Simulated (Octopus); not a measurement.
# revPBE (scalar, in the pseudopotentials, pseudodojo_pbe potentials, pseudopotentials pseudodojo_pbe, grid spacing 0.17 angstrom) run of C2H3Cl (SMILES C=CCl)

Aim: the energy change on altering one bond length of C2H3Cl at revPBE (scalar, in the pseudopotentials, pseudodojo_pbe potentials, pseudopotentials pseudodojo_pbe, grid spacing 0.17 angstrom), from 2 runs. 

The results are computed with Octopus 16.4.

2 further runs of the same task are left out: 1 that didn't finish, 1 set aside as unsound or not needed.

### Step 1. The structure to begin with

The species is C2H3Cl (6 atoms), meant as a singlet with charge 0. As SMILES, `C=CCl`. Geometry: relaxed at PBE0-D4/def2-TZVP.

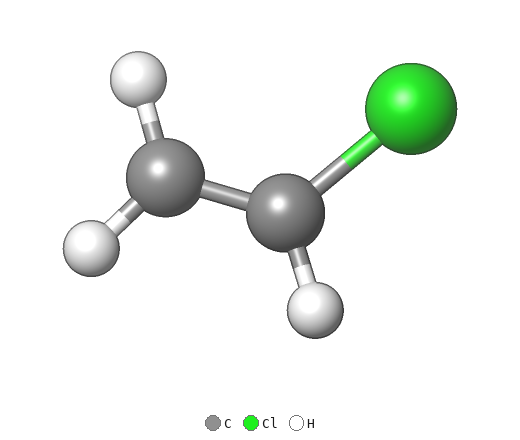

The structure, seen from a chosen angle (carbon grey, chlorine green, hydrogen white).

### Step 2. Energy and gradient at revPBE (scalar, in the pseudopotentials, pseudodojo_pbe potentials, pseudopotentials pseudodojo_pbe, grid spacing 0.17 angstrom)

The input, geometry.xyz:

```xyz
6

C     -0.461862     0.202020    -0.539178
C      0.378468    -0.011560     0.455832
Cl     0.897378    -1.579540     0.939642
H     -0.883052    -0.607730    -1.121288
H     -0.744692     1.217510    -0.788268
H      0.813758     0.779300     1.053262
```

Started as:

```sh
OMP_NUM_THREADS=1 octopus > gs.log
```

The log of the run:

```text
Version                : 16.4
************************** Calculation Mode **************************
Input: [CalculationMode = gs]
Input: [SpinComponents = unpolarized]
******************************* Space ********************************
Octopus will run in 3 dimension(s).
Octopus will treat the system as periodic in 0 dimension(s).
Input: [AllElectronType = no]
Input: [PseudopotentialSet = pseudodojo_pbe]
Reading Coordinates from geometry.xyz
****************************** Species *******************************
  Species 'C'
    type             : pseudopotential
    file format      : UPF2
    valence charge   : 4.0
    atomic number    :   6
    form on file     : kleinman-bylander
    lmax             : 1
    llocal           : -1
    projectors per l : 2
    total projectors : 4
    application form : kleinman-bylander
    orbitals         :  4
    bound orbitals   :  4
  Species 'Cl'
    type             : pseudopotential
    file format      : UPF2
    valence charge   : 7.0
    atomic number    :  17
    form on file     : kleinman-bylander
    lmax             : 2
    llocal           : -1
    projectors per l : 2
    total projectors : 6
    application form : kleinman-bylander
    orbitals         :  4
    bound orbitals   :  4
  Species 'H'
    type             : pseudopotential
    file format      : UPF2
[... 33 lines left out ...]
** Warning:
[... 52 lines left out ...]
** Warning:
[... 32 lines left out ...]
Converged eigenvectors: 0
#  State  Eigenvalue [eV]  Occupation    Error
[... 9 lines left out ...]
Converged eigenvectors: 0
#  State  Eigenvalue [eV]  Occupation    Error
[... 52 lines left out ...]
Converged eigenvectors: 0
#  State  Eigenvalue [eV]  Occupation    Error
[... 9 lines left out ...]
Converged eigenvectors: 0
#  State  Eigenvalue [eV]  Occupation    Error
[... 6 lines left out ...]
Info: SCF converged in   18 iterations
** Warning:
**   Some of the states are not fully converged!
[... 1 line left out ...]
Octopus emitted 3 warnings.
```

Wall time 1.7 min (1 thread of Intel Xeon at 2.50GHz (Skylake/Cascade Lake), shared host); peak memory 0.18 GiB.

### Step 3. The distorted shape, same level

The input, geometry.xyz:

```xyz
6

C     -0.451329     0.222270    -0.524621
C      0.389001     0.008690     0.470389
Cl     0.907911    -1.559290     0.954199
H     -0.935717    -0.708980    -1.194074
H     -0.734159     1.237760    -0.773711
H      0.824291     0.799550     1.067819
```

Started as:

```sh
OMP_NUM_THREADS=1 octopus > gs.log
```

The log of the run:

```text
Version                : 16.4
************************** Calculation Mode **************************
Input: [CalculationMode = gs]
Input: [SpinComponents = unpolarized]
******************************* Space ********************************
Octopus will run in 3 dimension(s).
Octopus will treat the system as periodic in 0 dimension(s).
Input: [AllElectronType = no]
Input: [PseudopotentialSet = pseudodojo_pbe]
Reading Coordinates from geometry.xyz
****************************** Species *******************************
  Species 'C'
    type             : pseudopotential
    file format      : UPF2
    valence charge   : 4.0
    atomic number    :   6
    form on file     : kleinman-bylander
    lmax             : 1
    llocal           : -1
    projectors per l : 2
    total projectors : 4
    application form : kleinman-bylander
    orbitals         :  4
    bound orbitals   :  4
  Species 'Cl'
    type             : pseudopotential
    file format      : UPF2
    valence charge   : 7.0
    atomic number    :  17
    form on file     : kleinman-bylander
    lmax             : 2
    llocal           : -1
    projectors per l : 2
    total projectors : 6
    application form : kleinman-bylander
    orbitals         :  4
    bound orbitals   :  4
  Species 'H'
    type             : pseudopotential
    file format      : UPF2
[... 33 lines left out ...]
** Warning:
[... 52 lines left out ...]
** Warning:
[... 32 lines left out ...]
Converged eigenvectors: 0
#  State  Eigenvalue [eV]  Occupation    Error
[... 9 lines left out ...]
Converged eigenvectors: 0
#  State  Eigenvalue [eV]  Occupation    Error
[... 52 lines left out ...]
Converged eigenvectors: 0
#  State  Eigenvalue [eV]  Occupation    Error
[... 9 lines left out ...]
Converged eigenvectors: 1
#  State  Eigenvalue [eV]  Occupation    Error
[... 6 lines left out ...]
Info: SCF converged in   18 iterations
** Warning:
**   Some of the states are not fully converged!
[... 1 line left out ...]
Octopus emitted 3 warnings.
```

It took 1.9 min on 1 thread of Intel Xeon at 2.50GHz (Skylake/Cascade Lake), shared host; peak memory 0.18 GiB.

### Step 4. What came out

At revPBE (scalar, in the pseudopotentials, pseudodojo_pbe potentials, pseudopotentials pseudodojo_pbe, grid spacing 0.17 angstrom):

| quantity | value |
| --- | --- |
| first shape: total energy | -30.25080 Eh |
| first shape: dipole moment | 1.30 D |
| first shape: HOMO energy | -6.39 eV |
| first shape: largest force on an atom | 0.550 eV/Å |
| distorted shape: total energy | -30.23899 Eh |
| distorted shape: dipole moment | 1.30 D |
| distorted shape: HOMO energy | -6.40 eV |
| distorted shape: largest force on an atom | 3.566 eV/Å |
| energy change with the C1–H4 bond stretched from 1.083 to 1.245 Å | 0.321 eV |

What this shows: With the C1–H4 bond stretched from 1.083 to 1.245 Å the energy rises by 0.32 eV (7.4 kcal/mol). The first shape isn't relaxed at this level, so the change isn't measured from a minimum. The largest force (first shape) is 0.55 eV/Å: the shape isn't a stationary point for this species at this level.
